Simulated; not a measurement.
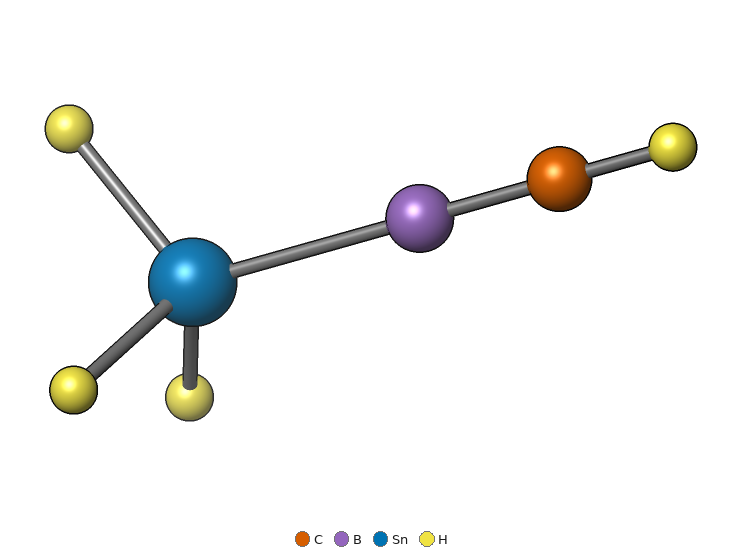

State: charge −1, singlet. Computed geometry: PBE0-D4/def2-TZVPD optimisation. No frequency run is at hand to confirm it as a minimum. Method: RKS PBE0-D4/def2-TZVPPD, core potentials on Sn.

Computed properties:

The species is CH₄BSn⁻.
- HOMO energy (Kohn–Sham orbital): −0.85 eV
- dispersion correction: −12.8 kJ/mol

Timing: the PBE0-D4/def2-TZVPPD run behind this (7 atoms in its input) took 3.2 s of wall time on 2 threads of Arm Neoverse V2. The host was shared with other jobs. The program was a development build.
